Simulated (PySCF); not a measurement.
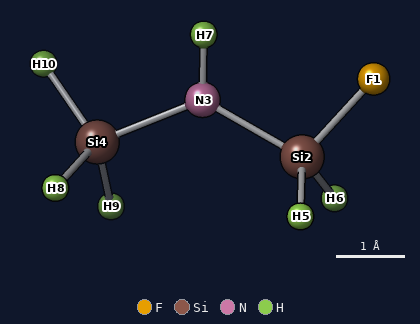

Figure 1. The structure as given in the input (ball-and-stick view, seen at a tilt; atoms are numbered from 1 in the order of the input). Bond lengths as drawn: F–Si 1.61 Å, H–N 1.01 Å, H–Si 1.45 to 1.47 Å and N–Si 1.72 to 1.73 Å.

## Si2NH6F: geometry relaxation

System: Si2NH6F, SMILES F[SiH2]N[SiH3].
Method: PBE0-D3(BJ)/def2-SVPD geometry optimisation, gas phase (PySCF 2.14.0).

### The input
```
{"job": {"xc": "PBE0", "basis": "def2-SVPD", "d3": "d3bj", "grid": 2, "kind": "geom"}, "charge": 0, "multiplicity": 1}
F      2.689312    -0.513537    -0.413293
Si     1.131867    -0.663392    -0.792288
N      0.314432     0.284948     0.387107
Si    -1.385260     0.562482     0.583738
H      0.851979    -2.088958    -0.696054
H      0.976441    -0.095960    -2.120657
H      0.895339     0.588796     1.152317
H     -2.051479    -0.631805     1.116081
H     -1.923059     0.878278    -0.738014
H     -1.499572     1.679147     1.521064
```

The first line tells a small driver script what to run in PySCF; the rest is the geometry in Å.

Launch command:
```bash
OMP_NUM_THREADS=1 python <driver script> task.json out
```

### The program's output
```
step   0  E = -736.58806189  max force = 0.021801
step   1  E = -736.59190944  max force = 0.003689
step   2  E = -736.59217098  max force = 0.001092
step   3  E = -736.59226901  max force = 0.001150
step   4  E = -736.59253546  max force = 0.003482
step   5  E = -736.59308399  max force = 0.008408
step   6  E = -736.59382546  max force = 0.008261
step   7  E = -736.59666515  max force = 0.004307
step   8  E = -736.59666324  max force = 0.002892
step   9  E = -736.59708382  max force = 0.003106
step  10  E = -736.59726082  max force = 0.000524
step  11  E = -736.59728101  max force = 0.000478
step  12  E = -736.59728435  max force = 0.000345
optimisation converged
```

### Trajectory as extended XYZ (Å, eV, eV/Å), 10 of the 13 frames kept, from step=0 to step=12
```
10
Properties=species:S:1:pos:R:3:forces:R:3 step=0 energy=-20043.58209
F     2.6893   -0.5135   -0.4133    1.1211   0.0476   0.2025
Si    1.1319   -0.6634   -0.7923   -0.2601   0.4253   0.4891
N     0.3144    0.2849    0.3871    0.0032  -0.1111  -0.1788
Si   -1.3853    0.5625    0.5837    0.4405  -0.0688   0.0568
H     0.8520   -2.0890   -0.6960   -0.2653  -0.6376  -0.1327
H     0.9764   -0.0960   -2.1207   -0.2433   0.0823  -0.7059
H     0.8953    0.5888    1.1523    0.2470   0.0505   0.2460
H    -2.0515   -0.6318    1.1161   -0.4131  -0.3544   0.1921
H    -1.9231    0.8783   -0.7380   -0.3855   0.1396  -0.4964
H    -1.4996    1.6791    1.5211   -0.2446   0.4267   0.3272
10
Properties=species:S:1:pos:R:3:forces:R:3 step=1 energy=-20043.68679
F     2.7768   -0.4893   -0.4136   -0.1897   0.0252  -0.0304
Si    1.1831   -0.6422   -0.7830   -0.0001  -0.1704  -0.0958
N     0.3120    0.2480    0.4125    0.1005   0.0729   0.0831
Si   -1.4015    0.5581    0.5780   -0.1362   0.0057   0.0123
H     0.8765   -2.1025   -0.7741    0.0701   0.0208   0.0526
H     0.9502   -0.1152   -2.1556    0.0277   0.0847   0.0405
H     0.8774    0.5050    1.2178   -0.0365  -0.0275  -0.0131
H    -2.1600   -0.6085    1.1343    0.0525   0.0223  -0.0167
H    -1.9803    0.8690   -0.7640    0.0667  -0.0181  -0.0008
H    -1.5906    1.7161    1.5013    0.0451  -0.0156  -0.0317
10
Properties=species:S:1:pos:R:3:forces:R:3 step=3 energy=-20043.69657
F     2.7548   -0.4672   -0.4443    0.0351  -0.0010  -0.0060
Si    1.1619   -0.6494   -0.7774    0.0017   0.0591  -0.0138
N     0.3189    0.2386    0.4408   -0.0216  -0.0207  -0.0012
Si   -1.3961    0.5571    0.5740    0.0236   0.0319  -0.0275
H     0.8944   -2.1144   -0.7618    0.0127  -0.0066   0.0110
H     0.8964   -0.0846   -2.1279   -0.0256  -0.0177  -0.0040
H     0.8822    0.4831    1.2490    0.0061  -0.0439   0.0354
H    -2.1637   -0.6024    1.1227   -0.0103  -0.0001   0.0147
H    -1.9162    0.8477   -0.7943   -0.0125  -0.0091  -0.0070
H    -1.5892    1.7301    1.4729   -0.0091   0.0082  -0.0014
10
Properties=species:S:1:pos:R:3:forces:R:3 step=4 energy=-20043.70382
F     2.7511   -0.4059   -0.4907    0.1294   0.0123   0.0148
Si    1.1602   -0.6537   -0.7744   -0.0998   0.1791   0.0455
N     0.3124    0.1991    0.4679   -0.0633  -0.0430  -0.0335
Si   -1.3980    0.5642    0.5715    0.1606   0.0042  -0.1255
H     0.9717   -2.1290   -0.7509   -0.0069  -0.0273  -0.0244
H     0.8232   -0.0705   -2.1003   -0.0377  -0.0877  -0.0363
H     0.8679    0.4055    1.2905    0.0219  -0.0533   0.0997
H    -2.2052   -0.5668    1.1197   -0.0243  -0.0007   0.0350
H    -1.8616    0.8356   -0.8213   -0.0559   0.0036   0.0144
H    -1.5782    1.7599    1.4415   -0.0242   0.0129   0.0102
10
Properties=species:S:1:pos:R:3:forces:R:3 step=5 energy=-20043.71875
F     2.7046   -0.1662   -0.6235    0.4007   0.1100  -0.0133
Si    1.1587   -0.6608   -0.7620   -0.3869   0.3999   0.2341
N     0.2783    0.0517    0.5495   -0.1073  -0.1035  -0.1388
Si   -1.3933    0.5947    0.5554    0.4324  -0.1129  -0.3172
H     1.2636   -2.1399   -0.7329   -0.0871  -0.0851  -0.0651
H     0.5797   -0.0826   -2.0020   -0.0018  -0.2359  -0.1200
H     0.7878    0.1068    1.4213    0.0286  -0.0811   0.2461
H    -2.3385   -0.4213    1.1008   -0.0468  -0.0028   0.0812
H    -1.6936    0.8014   -0.8925   -0.1705   0.0766   0.0613
H    -1.5037    1.8548    1.3395   -0.0612   0.0347   0.0316
10
Properties=species:S:1:pos:R:3:forces:R:3 step=7 energy=-20043.81620
F     2.5687    0.3408   -0.7544   -0.2215  -0.0145  -0.0338
Si    1.2343   -0.6255   -0.7387    0.0598  -0.0375   0.0366
N     0.1328   -0.2314    0.5233    0.0385  -0.0189   0.1547
Si   -1.3761    0.6648    0.5084   -0.0005   0.0238   0.0919
H     1.8020   -1.9845   -0.5326   -0.0482   0.0107  -0.0022
H     0.5145   -0.4537   -2.0239    0.0746   0.0538  -0.0543
H     0.4215   -0.5365    1.4507   -0.0061   0.0109  -0.0626
H    -2.4882   -0.1710    1.0552    0.0269  -0.0168  -0.0253
H    -1.6808    1.0461   -0.8960    0.0533  -0.0080  -0.0645
H    -1.2852    1.8894    1.3616    0.0232  -0.0035  -0.0404
10
Properties=species:S:1:pos:R:3:forces:R:3 step=8 energy=-20043.81614
F     2.3890    0.5394   -0.7945   -0.1153   0.0982  -0.0256
Si    1.2200   -0.6139   -0.7213   -0.0171  -0.0217   0.0524
N     0.0716   -0.3653    0.5365    0.0091  -0.0153   0.1318
Si   -1.3402    0.6794    0.5090    0.0326  -0.0620   0.0230
H     1.9985   -1.8536   -0.4784   -0.1201  -0.1029  -0.0061
H     0.4582   -0.5568   -1.9919    0.1487   0.0219  -0.1202
H     0.2829   -0.7967    1.4314    0.0545   0.0516  -0.0029
H    -2.5296   -0.0453    1.0470    0.0048  -0.0197  -0.0034
H    -1.5599    1.0410   -0.9183   -0.0070   0.0469  -0.0125
H    -1.1470    1.9102    1.3341    0.0097   0.0030  -0.0364
10
Properties=species:S:1:pos:R:3:forces:R:3 step=9 energy=-20043.82759
F     2.4053    0.4811   -0.8103    0.0024   0.0350   0.0215
Si    1.1887   -0.6193   -0.7216    0.0766  -0.0626   0.0187
N     0.1182   -0.3205    0.5933   -0.0324   0.0471  -0.1597
Si   -1.3290    0.6660    0.5126   -0.0725  -0.0045   0.0283
H     1.8652   -1.9284   -0.5370    0.0026  -0.0151   0.0004
H     0.4423   -0.4867   -1.9982   -0.0117  -0.0212   0.0372
H     0.3881   -0.6770    1.5038    0.0241  -0.0031  -0.0050
H    -2.5020   -0.0880    1.0481   -0.0007   0.0111   0.0038
H    -1.5394    0.9800   -0.9313    0.0072   0.0080   0.0558
H    -1.1938    1.9313    1.2940    0.0044   0.0054  -0.0010
10
Properties=species:S:1:pos:R:3:forces:R:3 step=11 energy=-20043.83296
F     2.3909    0.5233   -0.7923   -0.0095  -0.0014   0.0053
Si    1.2107   -0.6189   -0.7287    0.0124   0.0067  -0.0079
N     0.0907   -0.3383    0.5469   -0.0246  -0.0139   0.0065
Si   -1.3436    0.6709    0.5184    0.0023   0.0044   0.0027
H     1.9173   -1.9048   -0.4969   -0.0016  -0.0003  -0.0009
H     0.4997   -0.5320   -2.0279    0.0019  -0.0020  -0.0027
H     0.3429   -0.7291    1.4495    0.0147   0.0094   0.0001
H    -2.5161   -0.0802    1.0576    0.0017  -0.0026  -0.0019
H    -1.5763    1.0371   -0.9070    0.0016   0.0006  -0.0013
H    -1.1726    1.9105    1.3340    0.0010  -0.0009   0.0001
10
Properties=species:S:1:pos:R:3:forces:R:3 step=12 energy=-20043.83305
F     2.3836    0.5305   -0.7910    0.0032   0.0021  -0.0003
Si    1.2097   -0.6178   -0.7294    0.0005   0.0070   0.0021
N     0.0895   -0.3418    0.5474   -0.0177  -0.0154  -0.0052
Si   -1.3435    0.6693    0.5192    0.0077   0.0011   0.0008
H     1.9213   -1.9009   -0.4983    0.0007  -0.0013  -0.0015
H     0.4987   -0.5333   -2.0289    0.0014  -0.0024  -0.0009
H     0.3454   -0.7311    1.4495    0.0084   0.0093   0.0034
H    -2.5170   -0.0806    1.0576   -0.0011  -0.0010  -0.0005
H    -1.5740    1.0353   -0.9067   -0.0012   0.0013   0.0008
H    -1.1702    1.9088    1.3343   -0.0017  -0.0008   0.0013
```

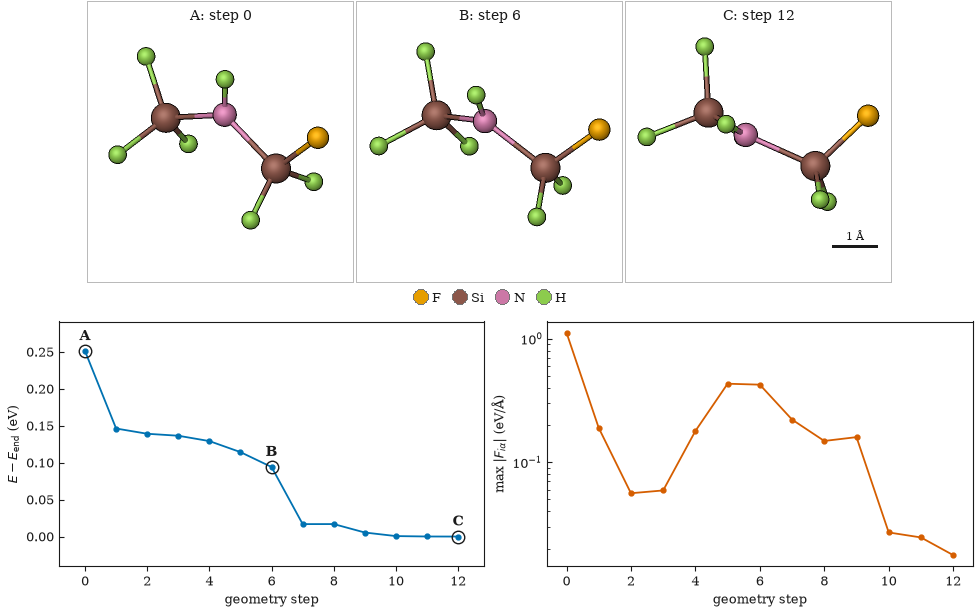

Figure 2. Frames of the relaxation (ball-and-stick view, seen at a tilt) above the curves, on which the letters mark them (steps are counted from 0).

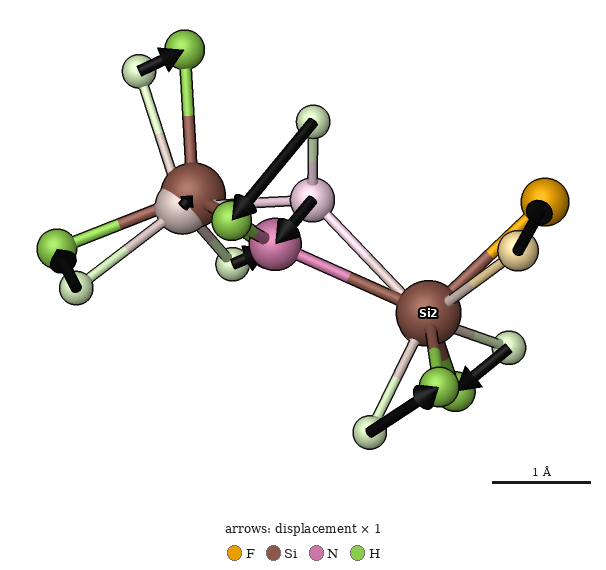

Figure 3. Start (faint) and end (solid) with the displacements as black arrows, at true length (ball-and-stick view, seen at a tilt). The two geometries are laid on each other by the best rigid fit. H7 moves most after the best rigid fit: 1.43 Å. Largest moves by element: H 1.43 Å, F 1.15 Å, N 0.67 Å, Si 0.16 Å. Among the contacts that change: F1–Si2 1.610 → 1.643 Å, Si2–H6 1.453 → 1.484 Å, Si2–H5 1.456 → 1.485 Å, Si4–H8 1.468 → 1.493 Å. Among the angles that change: F1–Si2–N3 104.3° → 112.4°, N3–Si4–H10 105.8° → 112.0°, N3–Si2–H5 113.8° → 109.6°. Over 12 geometry steps the energy falls by 0.251 eV. Largest force component: 1.1 eV/Å at the start, 0.018 eV/Å at the end. (Atoms are counted from 1 in the order of the input.)

### Key numbers

```csv
quantity,value
outcome,converged
total energy,−736.597284 hartree
dipole moment,2.01 D
point group,C1
hardware,"1 CPU thread, shared host"
wall time,2.5 min
peak memory,0.58 GiB
```

Hardware: one thread of Arm Neoverse N1. The machine was shared with other jobs.
